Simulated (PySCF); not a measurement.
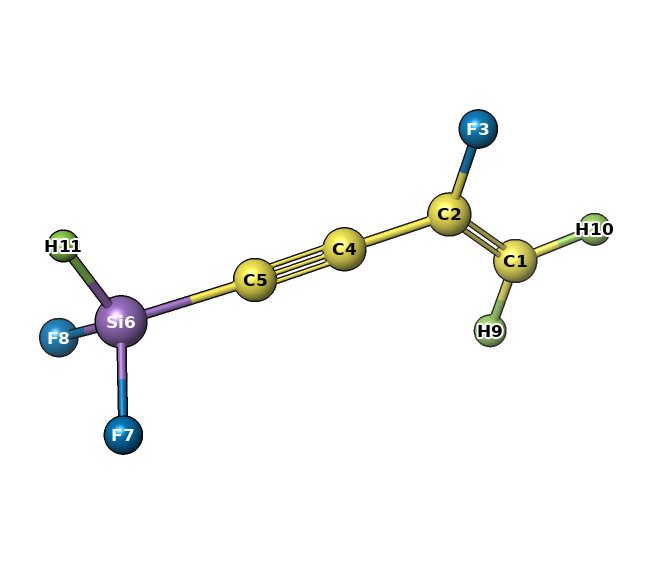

The computed structure is the end point of a PBE0-D3(BJ)/def2-SVP optimisation. No frequency run is at hand to confirm it as a minimum. Method: delta-SCF UKS SCAN, pcX-1 on the ionised atom, pcseg-1 elsewhere, spin-free X2C (PySCF 2.14.0).

Give the core-electron binding energies (to vacuum; p and d levels without spin–orbit splitting) of C1 1s, C2 1s, F3 1s, C4 1s, C5 1s, Si6 1s, Si6 2p, F7 1s.

| atom | level | binding energy (eV) |
| --- | --- | --- |
| C1 | 1s | 291.0 |
| C2 | 1s | 294.2 |
| F3 | 1s | 693.7 |
| C4 | 1s | 291.7 |
| C5 | 1s | 290.8 |
| Si6 | 1s | 1849.9 |
| Si6 | 2p | 109.9 |
| F7 | 1s | 693.1 |

The PySCF run behind this (11 atoms in its input) took 42 s on one thread of Arm Neoverse V2, with a peak memory of 0.53 GiB. The host was shared, so the time is rough.
